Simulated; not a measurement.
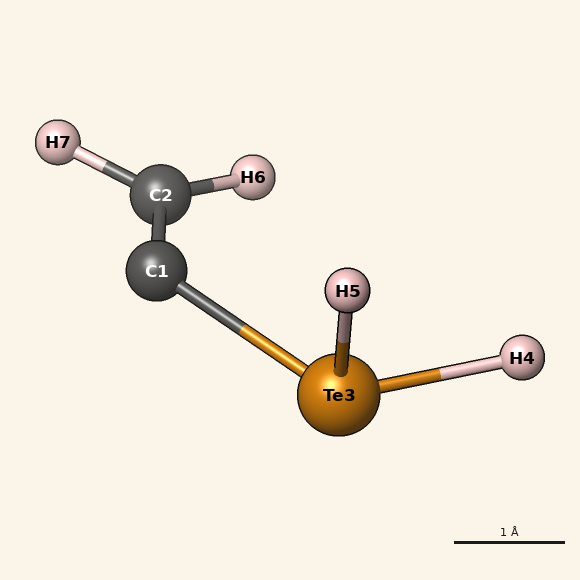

Numbered structure. Computed geometry: PBE0-D4/def2-TZVP optimisation. No frequency run is at hand to confirm it as a minimum.

Q: What is the geometry at Te3?

A: Te3 has 3 neighbours (C1 at 2.14, H4 at 1.72, H5 at 1.66 Å); the arrangement is trigonal pyramidal.

Q: How are the neighbours of atom 1 arranged?

A: C1 has 2 neighbours (C2 at 1.32, Te3 at 2.14 Å); the arrangement is bent.

Q: What is the geometry at C2?

A: C2 has 3 neighbours (C1 at 1.32, H6 at 1.09, H7 at 1.09 Å); the arrangement is trigonal planar.

Timing: the PBE0-D4/def2-TZVP run behind this (7 atoms in its input) took 33 s of wall time on 2 threads of Arm Neoverse V1. The host was shared, so the time is rough. The program was a development build.
